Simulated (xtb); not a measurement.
Geometry relaxation, with input and output: CH5FOSi2 (part 1 of 2)

System: CH5FOSi2.
Method: GFN2-xTB (xtb 6.7.1).

The geometry comes from this level: GFN2-xTB.

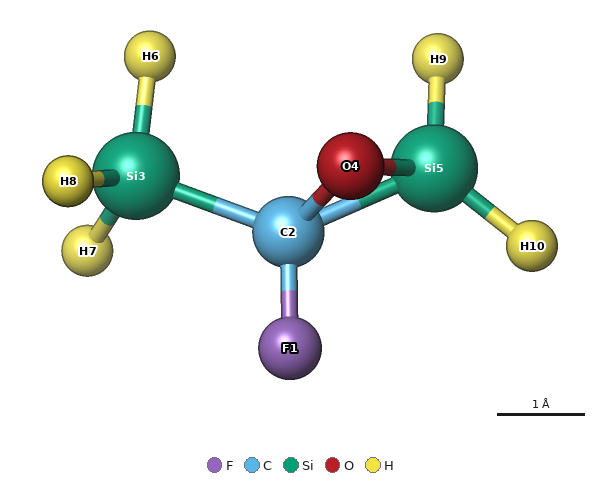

*The input geometry (ball-and-stick view, seen at a tilt; atoms are numbered from 1 in the order of the input).*

Bond lengths as drawn: C–F 1.38 Å, C–O 1.45 Å, C–Si 1.86 to 1.90 Å, H–Si 1.44 to 1.46 Å and O–Si 1.65 Å.

## The input (start.xyz)
```
10

F      1.16155    -0.64393    -1.38335
C      0.39298    -0.12484    -0.35996
Si    -1.13188    -1.19247     0.01684
O      1.22758     0.09892     0.80717
Si     0.89279     1.58516     0.18632
H     -1.89428    -0.45082     1.01993
H     -1.85319    -1.30078    -1.25060
H     -0.72554    -2.50239     0.51754
H     -0.06443     2.33573     0.96738
H      1.99443     2.19542    -0.52127
```

Hardware: 1 thread of Intel Xeon @ 2.50GHz (Skylake/Cascade Lake), 189 GiB of memory available, shared host.

Launch command:
```bash
xtb start.xyz --gfn 2 -c 0 -o vtight > xtb.out
```

## What the program printed
```
* xtb version 6.7.1
   ID    Z sym.   atoms
    1    9 F      1
    2    6 C      2
    3   14 Si     3, 5
    4    8 O      4
    5    1 H      6-10

           -------------------------------------------------
          |                Calculation Setup                |
           -------------------------------------------------

          program call               : xtb start.xyz --gfn 2 -c 0 -o vtight
          coordinate file            : start.xyz
          omp threads                :                     1

           -------------------------------------------------
          |                 G F N 2 - x T B                 |
           -------------------------------------------------

      * Hamiltonian:
        H0-scaling (s, p, d)           1.850000    2.230000    2.230000
        zeta-weighting                 0.500000
      * Dispersion:
        s8                             2.700000
        a1                             0.520000
        a2                             5.000000
        s9                             5.000000
      * Repulsion:
        kExp                           1.500000    1.000000
        rExp                           1.000000
      * Coulomb:
        alpha                          2.000000
        third order                    shell-resolved
        anisotropic                    true
        a3                             3.000000
        a5                             4.000000
        cn-shift                       1.200000
        cn-exp                         4.000000
        max-rad                        5.000000

          ...................................................
          :                      SETUP                      :
          :.................................................:
          :  # basis functions                  37          :
          :  # atomic orbitals                  35          :
          :  # shells                           17          :
          :  # electrons                        30          :
          :  max. iterations                   250          :
          :  Hamiltonian                  GFN2-xTB          :
          :  restarted?                      false          :
          :  GBSA solvation                  false          :
          :  PC potential                    false          :
          :  electronic temp.          300.0000000     K    :
          :  accuracy                    1.0000000          :
          :  -> integral cutoff          0.2500000E+02      :
          :  -> integral neglect         0.1000000E-07      :
          :  -> SCF convergence          0.1000000E-05 Eh   :
          :  -> wf. convergence          0.1000000E-03 e    :
          :  Broyden damping             0.4000000          :
          :  net charge                          0          :
          :  unpaired electrons                  0          :
          ...................................................

 iter      E             dE          RMSdq      gap      omega  full diag
   1    -16.9210655 -0.169211E+02  0.803E+00    4.27       0.0  T
   2    -17.0293459 -0.108280E+00  0.371E+00    3.41       1.0  T
   3    -17.0219561  0.738982E-02  0.331E+00    4.09       1.0  T
   4    -17.0398141 -0.178580E-01  0.109E+00    3.75       1.0  T
   5    -17.0404897 -0.675595E-03  0.583E-01    3.88       1.0  T
   6    -17.0410258 -0.536124E-03  0.103E-01    3.81       1.0  T
   7    -17.0410311 -0.526191E-05  0.392E-02    3.81       1.0  T
   8    -17.0410339 -0.277367E-05  0.210E-02    3.82       1.5  T
   9    -17.0410347 -0.801222E-06  0.126E-02    3.82       2.5  T
  10    -17.0410348 -0.947290E-07  0.568E-03    3.81       5.6  T
  11    -17.0410349 -0.991312E-07  0.163E-03    3.82      19.4  T
  12    -17.0410349  0.344205E-09  0.771E-04    3.82      41.0  T
  13    -17.0410349 -0.195552E-08  0.356E-04    3.82      88.9  T

   *** convergence criteria satisfied after 13 iterations ***

         #    Occupation            Energy/Eh            Energy/eV
      -------------------------------------------------------------
         1        2.0000           -0.8022189             -21.8295
       ...           ...                  ...                  ...
         9        2.0000           -0.4820654             -13.1177
        10        2.0000           -0.4711006             -12.8193
        11        2.0000           -0.4457148             -12.1285
        12        2.0000           -0.4397403             -11.9659
        13        2.0000           -0.4386798             -11.9371
        14        2.0000           -0.4170558             -11.3487
        15        2.0000           -0.3718214             -10.1178 (HOMO)
        16                         -0.2316133              -6.3025 (LUMO)
        17                         -0.1943742              -5.2892
        18                         -0.1916075              -5.2139
        19                         -0.1844763              -5.0199
        20                         -0.1799059              -4.8955
       ...                                ...                  ...
        35                          0.8394816              22.8435
      -------------------------------------------------------------
                  HL-Gap            0.1402081 Eh            3.8153 eV
             Fermi-level           -0.3017173 Eh           -8.2101 eV

 SCC (total)                   0 d,  0 h,  0 min,  0.011 sec
 SCC setup                      ...        0 min,  0.000 sec (  1.067%)
 Dispersion                     ...        0 min,  0.000 sec (  0.521%)
 classical contributions        ...        0 min,  0.000 sec (  0.192%)
 integral evaluation            ...        0 min,  0.002 sec ( 14.036%)
 iterations                     ...        0 min,  0.006 sec ( 55.449%)
 molecular gradient             ...        0 min,  0.003 sec ( 27.402%)
 printout                       ...        0 min,  0.000 sec (  1.205%)

         :::::::::::::::::::::::::::::::::::::::::::::::::::::
         ::                     SUMMARY                     ::
         :::::::::::::::::::::::::::::::::::::::::::::::::::::
         :: total energy             -16.939940176794 Eh    ::
         :: gradient norm              0.000784608051 Eh/a0 ::
         :: HOMO-LUMO gap              3.815255523962 eV    ::
         ::.................................................::
         :: SCC energy               -17.041030588696 Eh    ::
         :: -> isotropic ES            0.063505258558 Eh    ::
         :: -> anisotropic ES         -0.003247809615 Eh    ::
         :: -> anisotropic XC         -0.003371677878 Eh    ::
         :: -> dispersion             -0.006415775306 Eh    ::
         :: repulsion energy           0.101090411903 Eh    ::
         :: add. restraining           0.000000000000 Eh    ::
         :: total charge               0.000000000000 e     ::
         :::::::::::::::::::::::::::::::::::::::::::::::::::::

      -----------------------------------------------------------
     |                   =====================                   |
     |                        A N C O P T                        |
     |                   =====================                   |
     |               Approximate Normal Coordinate               |
     |                Rational Function Optimizer                |
      -----------------------------------------------------------
      -----------------------------------------------------------
     |                   =====================                   |
     |                        A N C O P T                        |
     |                   =====================                   |
     |               Approximate Normal Coordinate               |
     |                Rational Function Optimizer                |
      -----------------------------------------------------------

          ...................................................
          :                      SETUP                      :
          :.................................................:
          :   optimization level         verytight          :
          :   max. optcycles                   200          :
          :   ANC micro-cycles                  20          :
          :   degrees of freedom                24          :
          :.................................................:
          :   RF solver                   davidson          :
          :   write xtbopt.log                true          :
          :   linear?                        false          :
          :   energy convergence         0.1000000E-06 Eh   :
          :   grad. convergence          0.2000000E-03 Eh/α :
          :   maxmium RF displ.          1.0000000          :
          :   Hlow (freq-cutoff)         0.1000000E-01      :
          :   Hmax (freq-cutoff)         5.0000000          :
          :   S6 in model hess.         20.0000000          :
          ...................................................

generating ANC from exact Hessian ...
Using Lindh-Hessian (1995)
 Shifting diagonal of input Hessian by    7.7624357865298541E-003
 Lowest  eigenvalues of input Hessian
    0.000000    0.000000    0.000000    0.000000    0.000000    0.000000
    0.010000    0.012369    0.013750    0.020843    0.021818    0.025191
    0.031510    0.033689    0.037613    0.055473    0.071364    0.083193
 Highest eigenvalues
    0.625532    0.754768    0.801758    1.085382    1.363439    1.729400

........................................................................
.............................. CYCLE    1 ..............................
........................................................................

 iter      E             dE          RMSdq      gap      omega  full diag
   1    -17.0410349 -0.170410E+02  0.130E-04    3.82       0.0  T
   2    -17.0410349 -0.177280E-10  0.799E-05    3.82     395.6  T
   3    -17.0410349 -0.209432E-10  0.492E-05    3.82     642.3  T
     SCC iter.                  ...        0 min,  0.002 sec
     gradient                   ...        0 min,  0.003 sec
 * total energy  :   -16.9399402 Eh     change       -0.4932943E-09 Eh
   gradient norm :     0.0007825 Eh/α   predicted     0.0000000E+00 (-100.00%)
   displ. norm   :     0.0058030 α      lambda       -0.1115252E-05
   maximum displ.:     0.0033966 α      in ANC's #2, #5, #3, ...

........................................................................
.............................. CYCLE    2 ..............................
........................................................................

 iter      E             dE          RMSdq      gap      omega  full diag
   1    -17.0408486 -0.170408E+02  0.119E-02    3.81       0.0  T
   2    -17.0408486 -0.201145E-07  0.826E-03    3.81       3.8  T
   3    -17.0408485  0.907733E-07  0.421E-03    3.81       7.5  T
   4    -17.0408486 -0.105241E-06  0.136E-03    3.81      23.2  T
   5    -17.0408486 -0.451380E-08  0.482E-04    3.81      65.6  T
   6    -17.0408486 -0.519549E-10  0.124E-04    3.81     254.0  T
     SCC iter.                  ...        0 min,  0.003 sec
     gradient                   ...        0 min,  0.003 sec
 * total energy  :   -16.9399410 Eh     change       -0.8454342E-06 Eh
   gradient norm :     0.0002332 Eh/α   predicted    -0.5568631E-06 ( -34.13%)
   displ. norm   :     0.0043618 α      lambda       -0.1590200E-06
   maximum displ.:     0.0031356 α      in ANC's #2, #1, #3, ...

........................................................................
.............................. CYCLE    3 ..............................
........................................................................

 iter      E             dE          RMSdq      gap      omega  full diag
   1    -17.0408093 -0.170408E+02  0.582E-03    3.81       0.0  T
   2    -17.0408094 -0.267973E-08  0.376E-03    3.81       8.4  T
   3    -17.0408093  0.345810E-08  0.989E-04    3.81      32.0  T
   4    -17.0408094 -0.399790E-08  0.350E-04    3.81      90.3  T
     SCC iter.                  ...        0 min,  0.002 sec
     gradient                   ...        0 min,  0.003 sec
 * total energy  :   -16.9399412 Eh     change       -0.1651463E-06 Eh
   gradient norm :     0.0001137 Eh/α   predicted    -0.8077386E-07 ( -51.09%)
   displ. norm   :     0.0057337 α      lambda       -0.1098758E-06
   maximum displ.:     0.0037340 α      in ANC's #2, #1, #3, ...

........................................................................
.............................. CYCLE    4 ..............................
........................................................................

 iter      E             dE          RMSdq      gap      omega  full diag
   1    -17.0408056 -0.170408E+02  0.610E-03    3.81       0.0  T
   2    -17.0408056 -0.291909E-08  0.405E-03    3.81       7.8  T
   3    -17.0408056 -0.291678E-11  0.727E-04    3.81      43.5  T
   4    -17.0408056 -0.589150E-09  0.289E-04    3.81     109.2  T
     SCC iter.                  ...        0 min,  0.002 sec
     gradient                   ...        0 min,  0.003 sec
 * total energy  :   -16.9399413 Eh     change       -0.9445926E-07 Eh
   gradient norm :     0.0000994 Eh/α   predicted    -0.5379550E-07 ( -43.05%)
   displ. norm   :     0.0026652 α      lambda       -0.2229065E-07
   maximum displ.:     0.0023166 α      in ANC's #1, #2, #3, ...

   *** GEOMETRY OPTIMIZATION CONVERGED AFTER 4 ITERATIONS ***

------------------------------------------------------------------------
 total energy gain   :        -0.0000011 Eh       -0.0007 kcal/mol
 total RMSD          :         0.0046438 a0        0.0025 Å
 total power (kW/mol):        -0.0007256 (step)   -0.0992 (real)
------------------------------------------------------------------------

 ANCopt (total)                0 d,  0 h,  0 min,  0.029 sec
 optimizer setup                ...        0 min,  0.000 sec (  0.306%)
 model hessian                  ...        0 min,  0.001 sec (  2.052%)
 ANC generation                 ...        0 min,  0.000 sec (  0.634%)
 coordinate transformation      ...        0 min,  0.000 sec (  0.133%)
 single point calculation       ...        0 min,  0.027 sec ( 92.885%)
 optimization log               ...        0 min,  0.000 sec (  0.909%)
 hessian update                 ...        0 min,  0.000 sec (  0.114%)
 rational function              ...        0 min,  0.000 sec (  1.277%)

================
 final structure:
================
```

Run time: the xtb run behind this (10 atoms in its input) took 0.12 s on one thread of Intel Xeon at 2.5 GHz (Skylake/Cascade Lake). The machine was shared with other jobs, which can slow a run.
